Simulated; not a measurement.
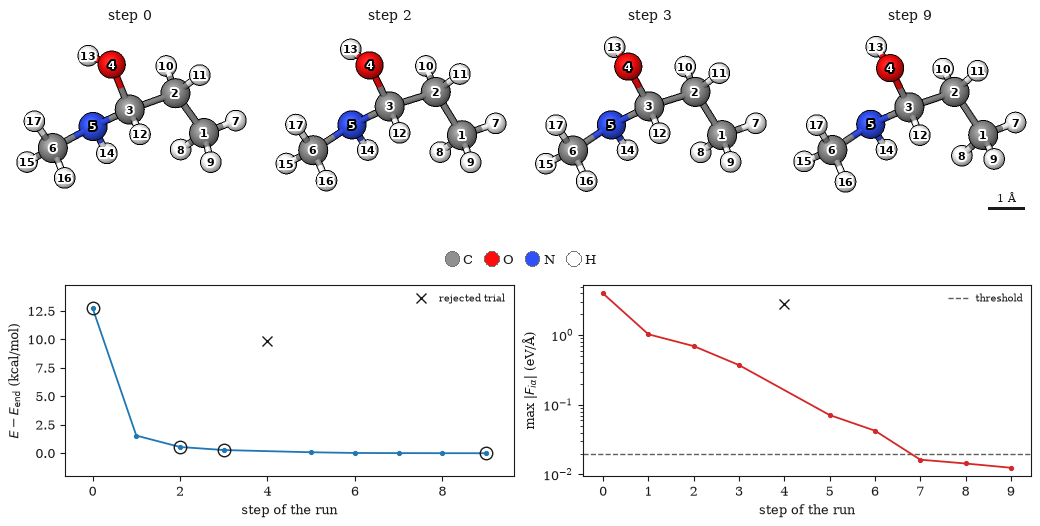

Frames of a relaxation of C4H11NO, marked on the history of the run. A ball-and-stick model, seen at a tilt.

The run prepares the start of a later molecular dynamics calculation, from a guessed geometry.

Level of theory: RKS BHLYP-D4/STO-3G.

The input:
```yaml
crystal:
  periodic: [false, false, false]
  atoms:
    - { symbol: C, position_ang: [-0.0283, -2.2009, -0.4311] }
    - { symbol: C, position_ang: [0.9464, -1.1323, 0.0098] }
    - { symbol: C, position_ang: [0.3048, 0.1801, 0.5155] }
    - { symbol: O, position_ang: [1.4667, 0.9853, 1.0196] }
    - { symbol: "N", position_ang: [-0.3221, 0.9185, -0.5434] }
    - { symbol: C, position_ang: [-1.0836, 2.0666, 0.0125] }
    - { symbol: H, position_ang: [0.4492, -3.0928, -0.6994] }
    - { symbol: H, position_ang: [-0.5855, -1.8005, -1.3341] }
    - { symbol: H, position_ang: [-0.7945, -2.3495, 0.3947] }
    - { symbol: H, position_ang: [1.6518, -0.919, -0.7858] }
    - { symbol: H, position_ang: [1.5531, -1.5698, 0.8287] }
    - { symbol: H, position_ang: [-0.3265, -0.0417, 1.3726] }
    - { symbol: H, position_ang: [1.6076, 1.5197, 0.2278] }
    - { symbol: H, position_ang: [-1.0033, 0.3226, -0.9905] }
    - { symbol: H, position_ang: [-1.5819, 2.5609, -0.8036] }
    - { symbol: H, position_ang: [-1.8501, 1.7496, 0.731] }
    - { symbol: H, position_ang: [-0.4227, 2.803, 0.5159] }
basis:
  gaussian: { orbitals: STO-3G }
hamiltonian:
  xc: { name: BHLYP }
  dispersion: d4
relax:
  f_tol: 0.02
  max_steps: 40
scf:
  lower_state_search: "off"
output:
  orbitals: {}
```

Command:
```bash
dft run input.yaml --threads 1 --pin off --max-ram 2048MiB --backend cpu --events-out ev --progress --plain --runs-dir out
```

What happens along the run?

The energy falls by 12.8 kcal/mol in 8 accepted moves (9 points after the start). The largest force component goes from 4 to 0.012 eV/Å. The line search rejected the trial step at point 4 of the run, counted from 0. The largest move after the best rigid fit is that of H13, 0.35 Å. By element the largest moves are H 0.35 Å, O 0.18 Å, N 0.09 Å, C 0.08 Å. Near-neighbour distances that change, for instance: C3–N5 1.435 → 1.502 Å, C3–O4 1.501 → 1.444 Å, C1–H7 1.047 → 1.092 Å, C1–H9 1.136 → 1.092 Å. Among the angles between lasting bonds that change: C2–C3–O4 104.1° → 112.1°, H7–C1–H9 112.5° → 108.3°, C2–C1–H8 107.4° → 111.4°. Among other motions, groups turn about C3–O4 by about 25°. Cost: 31 s on 1 thread of Arm Neoverse V1, on a shared host, peak memory 0.12 GiB. From step 0 to 2: H13 moves most (0.19 Å), energy −12.2 kcal/mol. From step 2 to 3: H13 moves most (0.12 Å), energy −0.27 kcal/mol. From step 3 to 9: H9 moves most (0.15 Å), energy −0.28 kcal/mol.

| step | E − E(0), kcal/mol | largest force component, eV/Å | note |
| --- | --- | --- | --- |
| 0 | 0.00 | 3.9797 |  |
| 1 | -11.22 | 1.0324 |  |
| 2 | -12.22 | 0.6984 |  |
| 3 | -12.49 | 0.3728 |  |
| 4 | -2.89 | 2.8038 | rejected |
| 5 | -12.69 | 0.0714 |  |
| 6 | -12.75 | 0.0426 |  |
| 7 | -12.76 | 0.0163 |  |
| 8 | -12.77 | 0.0144 |  |
| 9 | -12.77 | 0.0125 |  |

Limits of the set-up: STO-3G is a minimal basis, so the numbers are rough.
